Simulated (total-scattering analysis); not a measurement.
# Cooling CdTe: from the melt to an amorphous solid

Here are two simulated samples of CdTe that differ in temperature. The method: classical molecular dynamics, Stillinger-Weber Cd-Te potential (Wang, Stroud and Markworth, Phys. Rev. B 40, 3129 (1989)). Each curve is an average over some 8 ps. The melt was made from a random start and cooled at 100 K/ps.

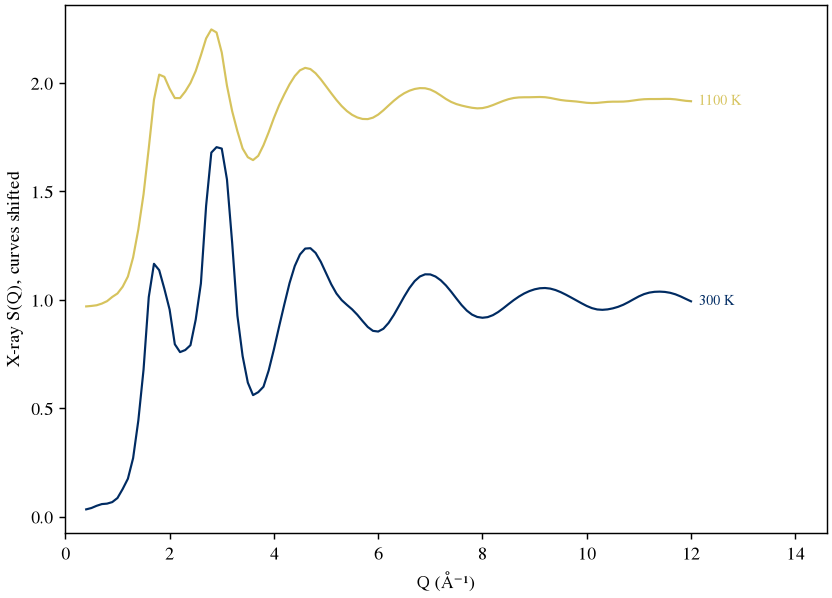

| temperature (K) | density (g/cm³) | highest peak of S(Q) (Å⁻¹) | S there |
| --- | --- | --- | --- |
| 300 | 5.57 | 2.94 | 1.71 |
| 1100 | 5.43 | 2.83 | 1.33 |

On cooling from 1100 to 300 K the highest peak of S(Q) grows from 1.33 to 1.71: the colder the sample, the sharper its local order. The hottest sample is 2.6 % less dense than the coldest. At 300 K the atoms hardly diffuse any more, yet the curve still looks like a liquid's: broad waves and no sharp lines. That is what marks an amorphous solid. So fast a quench leaves no time for crystals; at ordinary rates they may well form.

Run time: 85 s on 1 thread of Arm Neoverse V2, shared host (LAMMPS, dynamics of 70169 steps in all, CdTe, 600 atoms).
